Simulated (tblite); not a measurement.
Run report: CH₉NSi₃, geometry relaxation

System: CH₉NSi₃.
Method: GFN2-xTB geometry optimisation, gas phase (tblite 0.8.0).

It belongs to a series of runs on one base structure; here: H on Si replaced by CH=NH.

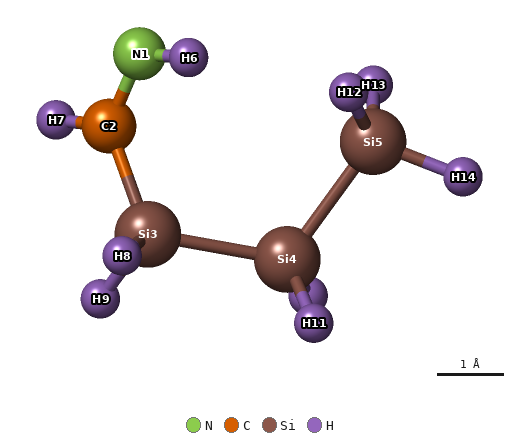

Fig. 1: The structure as given in the input (ball-and-stick view, seen at a tilt; atoms are numbered from 1 in the order of the input).

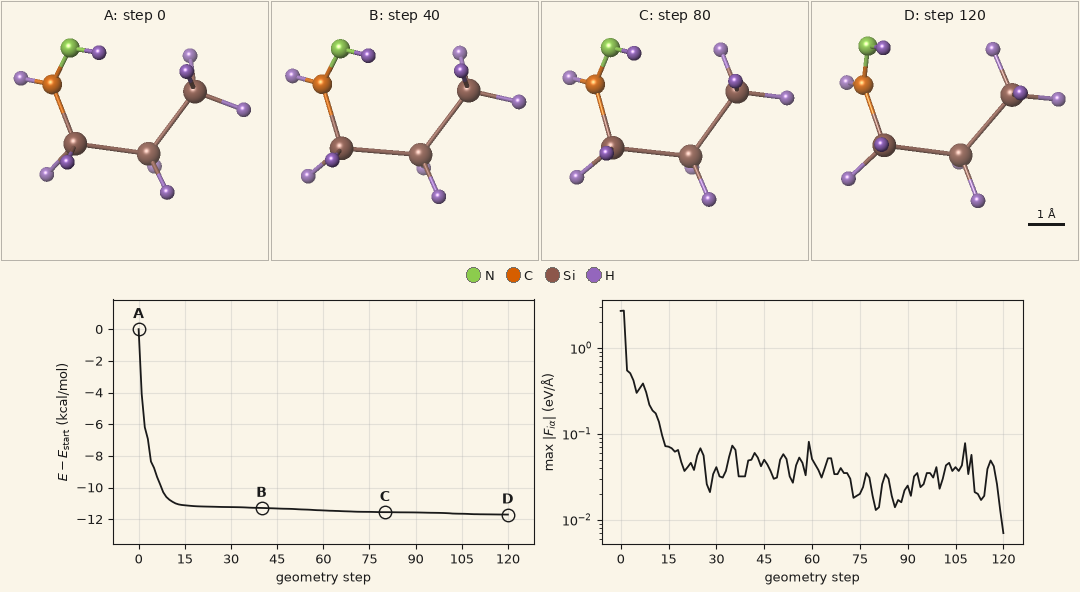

Fig. 2: Frames of the relaxation (ball-and-stick view, seen at a tilt) above the curves, on which the letters mark them (steps are counted from 0).

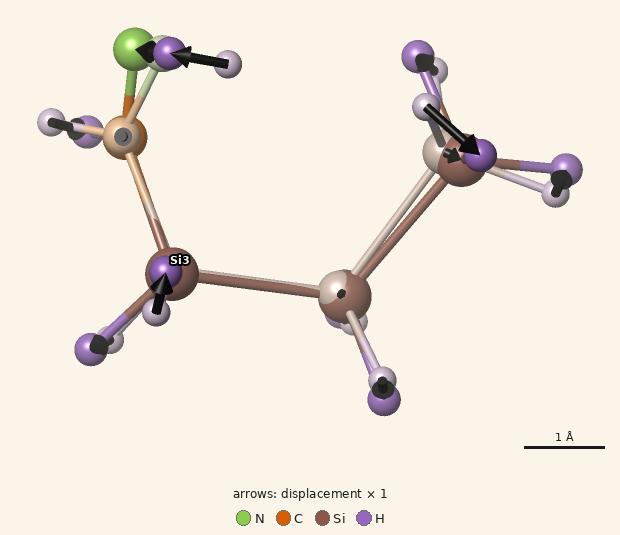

Fig. 3: Start (faint) and end (solid) with the displacements as black arrows, at true length (ball-and-stick view, seen at a tilt). The two geometries are laid on each other by the best rigid fit. The atom that moves furthest after the best rigid fit is H12 (0.93 Å). By element the largest moves are H 0.93 Å, N 0.43 Å, C 0.27 Å, Si 0.24 Å. Among the contacts that change: Si3–Si4 2.180 → 2.322 Å, C2–Si3 1.814 → 1.904 Å, Si4–Si5 2.245 → 2.318 Å, N1–C2 1.289 → 1.259 Å. Among the angles that change: Si4–Si3–H9 106.7° → 117.7°, C2–Si3–Si4 116.5° → 107.3°, Si4–Si5–H14 105.3° → 113.9°. Over 120 geometry steps the energy falls by 11.7 kcal/mol. The largest force component goes from 2.7 to 0.007 eV/Å. (Atoms are counted from 1 in the order of the input.)

The input that produced these results follows, with the program's output.

The input
```
{"job": {"kind": "relax", "xc": "GFN2-xTB", "basis": "xTB"}, "charge": 0, "multiplicity": 1}
N     -1.796300     0.797500     1.451000
C     -2.089500     0.516400     0.227600
Si    -1.212000    -0.703800    -0.788500
Si     0.938500    -0.422900    -1.008000
Si     1.938300     0.480700     0.787900
H     -1.026100     0.299500     1.878600
H     -2.927700     1.064600    -0.202900
H     -1.493900    -2.072400    -0.312700
H     -1.792300    -0.643700    -2.157400
H      1.296800     0.397800    -2.175700
H      1.535900    -1.768300    -1.161200
H      1.488300    -0.121000     2.033000
H      1.754700     1.944200     0.808700
H      3.384600     0.231100     0.597400
```

The first line tells a small driver script what to run in tblite; the rest is the geometry in Å.

Launch command:
```bash
OMP_NUM_THREADS=1 python <driver script> task.json out
```

Output
```
step      E/eV     max force
  0    -401.13491    3.090
  1    -401.31265    2.879
  2    -401.40334    0.772
  3    -401.43552    0.679
  4    -401.49723    0.473
  5    -401.51458    0.388
  6    -401.53970    0.363
  7    -401.56016    0.400
  8    -401.58150    0.363
  9    -401.59431    0.240
 10    -401.60199    0.209
 11    -401.60753    0.187
 12    -401.61204    0.174
 13    -401.61477    0.111
 14    -401.61628    0.099
 15    -401.61717    0.071
 16    -401.61799    0.090
 17    -401.61879    0.081
 18    -401.61947    0.075
 19    -401.61994    0.056
 20    -401.62026    0.049
 21    -401.62051    0.044
 22    -401.62073    0.046
 23    -401.62091    0.040
 24    -401.62109    0.064
 25    -401.62130    0.072
 26    -401.62155    0.058
 27    -401.62176    0.037
 28    -401.62189    0.028
 29    -401.62199    0.035
 30    -401.62210    0.042
 31    -401.62224    0.036
 32    -401.62238    0.036
 33    -401.62256    0.041
 34    -401.62282    0.061
 35    -401.62320    0.078
 36    -401.62365    0.071
 37    -401.62398    0.037
 38    -401.62415    0.038
 39    -401.62428    0.036
 40    -401.62449    0.056
 41    -401.62476    0.061
 42    -401.62505    0.063
 43    -401.62532    0.065
 44    -401.62560    0.057
 45    -401.62594    0.054
 46    -401.62631    0.056
 47    -401.62658    0.040
 48    -401.62673    0.034
 49    -401.62691    0.050
 50    -401.62721    0.076
 51    -401.62767    0.086
 52    -401.62818    0.064
 53    -401.62857    0.043
 54    -401.62884    0.038
 55    -401.62912    0.065
 56    -401.62954    0.076
 57    -401.63011    0.063
 58    -401.63060    0.045
 59    -401.63083    0.082
 60    -401.63123    0.059
 61    -401.63160    0.049
 62    -401.63207    0.040
 63    -401.63226    0.032
 64    -401.63260    0.045
 65    -401.63285    0.056
 66    -401.63329    0.055
 67    -401.63360    0.042
 68    -401.63385    0.046
 69    -401.63412    0.046
 70    -401.63451    0.051
 71    -401.63481    0.039
 72    -401.63496    0.032
 73    -401.63509    0.025
 74    -401.63514    0.021
 75    -401.63521    0.022
 76    -401.63537    0.032
 77    -401.63560    0.043
 78    -401.63583    0.037
 79    -401.63594    0.025
 80    -401.63599    0.015
 81    -401.63603    0.021
 82    -401.63611    0.035
 83    -401.63623    0.043
 84    -401.63638    0.038
 85    -401.63648    0.020
 86    -401.63654    0.016
 87    -401.63657    0.021
 88    -401.63662    0.021
 89    -401.63669    0.026
 90    -401.63679    0.028
 91    -401.63693    0.028
 92    -401.63711    0.033
 93    -401.63731    0.036
 94    -401.63752    0.030
 95    -401.63768    0.032
 96    -401.63778    0.039
 97    -401.63790    0.043
 98    -401.63805    0.035
 99    -401.63829    0.053
100    -401.63864    0.032
101    -401.63906    0.037
102    -401.63978    0.063
103    -401.64003    0.050
104    -401.64025    0.040
105    -401.64033    0.047
106    -401.64051    0.037
107    -401.64082    0.045
108    -401.64124    0.080
109    -401.64155    0.049
110    -401.64161    0.062
111    -401.64182    0.023
112    -401.64188    0.022
113    -401.64199    0.020
114    -401.64206    0.023
115    -401.64219    0.039
116    -401.64229    0.049
117    -401.64241    0.045
118    -401.64249    0.031
119    -401.64255    0.017
120    -401.64257    0.007
```

Trajectory as extended XYZ (Å, eV, eV/Å), 8 of the 121 frames kept, from step=0 to step=120
```
14
Properties=species:S:1:pos:R:3:forces:R:3 step=0 energy=-401.13491
N    -1.7963    0.7975    1.4510   -1.0860   0.3090  -1.4950
C    -2.0895    0.5164    0.2276   -0.1820   1.2160   2.6990
Si   -1.2120   -0.7038   -0.7885   -1.5610  -1.9470  -1.8230
Si    0.9385   -0.4229   -1.0080    2.0790  -0.0710  -0.6180
Si    1.9383    0.4807    0.7879    0.9220   0.6540   0.2930
H    -1.0261    0.2995    1.8786    0.2120  -0.2650  -0.1530
H    -2.9277    1.0646   -0.2029    0.0880   0.0900   0.2860
H    -1.4939   -2.0724   -0.3127   -0.1210   0.1870   0.1140
H    -1.7923   -0.6437   -2.1574   -0.1540  -0.0280   0.2970
H     1.2968    0.3978   -2.1757   -0.0270  -0.1940  -0.0740
H     1.5359   -1.7683   -1.1612   -0.0230   0.1440  -0.2420
H     1.4883   -0.1210    2.0330    0.0540   0.0290   0.2280
H     1.7547    1.9442    0.8087    0.0190  -0.2330   0.1890
H     3.3846    0.2311    0.5974   -0.2220   0.1090   0.2980
14
Properties=species:S:1:pos:R:3:forces:R:3 step=17 energy=-401.61879
N    -1.8221    0.8136    1.4344    0.0240  -0.0120  -0.0230
C    -2.1043    0.5214    0.2430   -0.0090  -0.0080  -0.0130
Si   -1.2891   -0.7726   -0.9003    0.0620  -0.0380  -0.0360
Si    1.0084   -0.4504   -1.0272   -0.0310  -0.0140   0.0290
Si    2.0412    0.5149    0.8090    0.0390   0.0250   0.0590
H    -1.0465    0.2874    1.8385    0.0190  -0.0140   0.0170
H    -2.9356    1.0943   -0.1629   -0.0410   0.0510  -0.0210
H    -1.6284   -2.0714   -0.3025   -0.0110   0.0010   0.0220
H    -2.0212   -0.6968   -2.1703   -0.0160   0.0090   0.0210
H     1.3198    0.3125   -2.2457   -0.0130   0.0430  -0.0160
H     1.6192   -1.7620   -1.3070   -0.0060  -0.0130   0.0130
H     1.5711   -0.0706    2.0713    0.0080  -0.0160  -0.0310
H     1.7924    1.9557    0.9066   -0.0010  -0.0390  -0.0270
H     3.4944    0.3236    0.7908   -0.0230   0.0240   0.0050
14
Properties=species:S:1:pos:R:3:forces:R:3 step=34 energy=-401.62282
N    -1.7983    0.8136    1.4149   -0.0110   0.0130  -0.0120
C    -2.0995    0.5302    0.2254    0.0270   0.0140  -0.0130
Si   -1.2981   -0.7847   -0.9029    0.0540  -0.0220  -0.0170
Si    1.0026   -0.4525   -1.0138   -0.0520  -0.0030   0.0070
Si    2.0495    0.5087    0.8175   -0.0050   0.0020   0.0250
H    -1.0338    0.2646    1.8127   -0.0230   0.0040  -0.0110
H    -2.9152    1.1286   -0.1817    0.0180  -0.0040   0.0350
H    -1.6400   -2.0701   -0.2755   -0.0060   0.0080  -0.0020
H    -2.0393   -0.7206   -2.1689    0.0040  -0.0090   0.0210
H     1.2927    0.3423   -2.2186    0.0050   0.0020  -0.0170
H     1.6146   -1.7600   -1.3086    0.0010  -0.0010  -0.0120
H     1.5926   -0.1014    2.0715    0.0060   0.0020  -0.0020
H     1.7644    1.9420    0.9014   -0.0040  -0.0110   0.0130
H     3.5069    0.3590    0.8045   -0.0140   0.0060  -0.0150
14
Properties=species:S:1:pos:R:3:forces:R:3 step=51 energy=-401.62767
N    -1.7537    0.8456    1.3792    0.0080   0.0070   0.0010
C    -2.0480    0.5609    0.1883    0.0260  -0.0090  -0.0200
Si   -1.2978   -0.8220   -0.8942   -0.0530   0.0390   0.0290
Si    0.9880   -0.4550   -1.0151    0.0580  -0.0460  -0.0440
Si    2.0138    0.4926    0.8366    0.0320   0.0180   0.0040
H    -1.0376    0.2504    1.8008   -0.0310   0.0080   0.0040
H    -2.8087    1.2075   -0.2471   -0.0140   0.0060   0.0130
H    -1.6564   -2.0653   -0.1972    0.0160  -0.0130  -0.0090
H    -2.0613   -0.8017   -2.1469    0.0030  -0.0170   0.0030
H     1.2594    0.3823   -2.1983   -0.0070  -0.0170   0.0090
H     1.6266   -1.7426   -1.3563   -0.0180   0.0530   0.0150
H     1.6488   -0.1832    2.0858   -0.0060  -0.0260  -0.0090
H     1.6508    1.9019    0.9945   -0.0030  -0.0160  -0.0050
H     3.4754    0.4282    0.7478   -0.0120   0.0120   0.0100
14
Properties=species:S:1:pos:R:3:forces:R:3 step=69 energy=-401.63412
N    -1.7459    0.9210    1.3441    0.0320   0.0240   0.0020
C    -1.9837    0.6236    0.1435   -0.0110  -0.0080   0.0030
Si   -1.2886   -0.8456   -0.8555    0.0130   0.0110   0.0080
Si    0.9917   -0.4530   -1.0511    0.0210  -0.0250  -0.0300
Si    1.9852    0.4545    0.8380    0.0080  -0.0050  -0.0190
H    -1.1189    0.2803    1.8338   -0.0400  -0.0230   0.0010
H    -2.6436    1.3287   -0.3605   -0.0280  -0.0080  -0.0070
H    -1.5971   -2.0464   -0.0656    0.0030   0.0130   0.0100
H    -2.1003   -0.9281   -2.0744    0.0060   0.0020   0.0020
H     1.2158    0.4056   -2.2276    0.0080   0.0000   0.0160
H     1.6583   -1.7150   -1.4209   -0.0210   0.0120  -0.0050
H     1.7319   -0.3954    2.0062    0.0090  -0.0050   0.0140
H     1.4560    1.7821    1.1449   -0.0070   0.0140   0.0030
H     3.4386    0.5872    0.7228    0.0070  -0.0020   0.0040
14
Properties=species:S:1:pos:R:3:forces:R:3 step=86 energy=-401.63654
N    -1.7910    0.9411    1.3392   -0.0090   0.0030  -0.0050
C    -1.9872    0.6471    0.1302    0.0010  -0.0020  -0.0010
Si   -1.2731   -0.8340   -0.8363   -0.0030   0.0000   0.0030
Si    1.0066   -0.4570   -1.0705   -0.0010   0.0100   0.0090
Si    1.9957    0.4296    0.8305    0.0010   0.0010   0.0010
H    -1.2012    0.2838    1.8522   -0.0040  -0.0050   0.0030
H    -2.6199    1.3590   -0.3991    0.0010   0.0020  -0.0090
H    -1.5561   -2.0059    0.0054    0.0000  -0.0080  -0.0040
H    -2.0959   -0.9692   -2.0428    0.0020   0.0020   0.0040
H     1.2394    0.4228   -2.2280   -0.0090   0.0000  -0.0070
H     1.6487   -1.7208   -1.4702   -0.0020   0.0000   0.0020
H     1.7881   -0.4588    1.9793    0.0140  -0.0020   0.0020
H     1.4059    1.7227    1.1760   -0.0010   0.0100   0.0030
H     3.4395    0.6390    0.7118    0.0110  -0.0120  -0.0010
14
Properties=species:S:1:pos:R:3:forces:R:3 step=103 energy=-401.64003
N    -1.9719    0.9931    1.2916   -0.0140   0.0230   0.0360
C    -2.0023    0.6929    0.0695    0.0160  -0.0250  -0.0380
Si   -1.2589   -0.8443   -0.7759    0.0030   0.0240  -0.0170
Si    1.0072   -0.4320   -1.0686    0.0170  -0.0070   0.0040
Si    2.0699    0.3782    0.8281    0.0030  -0.0050  -0.0230
H    -1.5269    0.2958    1.8886    0.0120  -0.0170   0.0460
H    -2.4811    1.4439   -0.5580   -0.0070   0.0050  -0.0180
H    -1.4833   -1.9679    0.1450   -0.0280   0.0030   0.0100
H    -2.0978   -1.0771   -1.9556    0.0090  -0.0220  -0.0130
H     1.1886    0.4857   -2.2061   -0.0060   0.0130   0.0100
H     1.6434   -1.6734   -1.5412   -0.0020  -0.0090   0.0030
H     2.0379   -0.5985    1.9206    0.0000  -0.0270  -0.0060
H     1.3979    1.5785    1.3219   -0.0110   0.0430   0.0080
H     3.4765    0.7245    0.6178    0.0080   0.0000  -0.0030
14
Properties=species:S:1:pos:R:3:forces:R:3 step=120 energy=-401.64257
N    -2.1258    1.0138    1.2553   -0.0020  -0.0010   0.0030
C    -2.0217    0.7109    0.0373    0.0040   0.0030   0.0010
Si   -1.2482   -0.8507   -0.7300    0.0040   0.0000   0.0010
Si    1.0101   -0.4157   -1.0532    0.0010  -0.0020  -0.0020
Si    2.1406    0.3542    0.8186    0.0010   0.0030   0.0030
H    -1.7855    0.3022    1.9038   -0.0020  -0.0010  -0.0050
H    -2.3912    1.4793   -0.6422   -0.0010  -0.0010   0.0010
H    -1.4868   -1.9324    0.2379    0.0040   0.0050   0.0000
H    -2.0596   -1.1552   -1.9133   -0.0020   0.0000  -0.0020
H     1.1510    0.5406   -2.1650   -0.0070  -0.0010   0.0010
H     1.6341   -1.6405   -1.5823    0.0030  -0.0010   0.0010
H     2.2093   -0.6817    1.8540   -0.0010   0.0020  -0.0010
H     1.4539    1.5054    1.4077   -0.0010  -0.0040  -0.0010
H     3.5190    0.7694    0.5493   -0.0030  -0.0040  -0.0010
```

Key numbers

| quantity | value |
| --- | --- |
| outcome | converged |
| total energy | −401.6426 eV |
| hardware | 1 CPU thread, shared host |
| wall time | 1.2 s |
| peak memory | 0.18 GiB |

Hardware: one thread of Arm Neoverse N1. The machine was shared with other jobs.
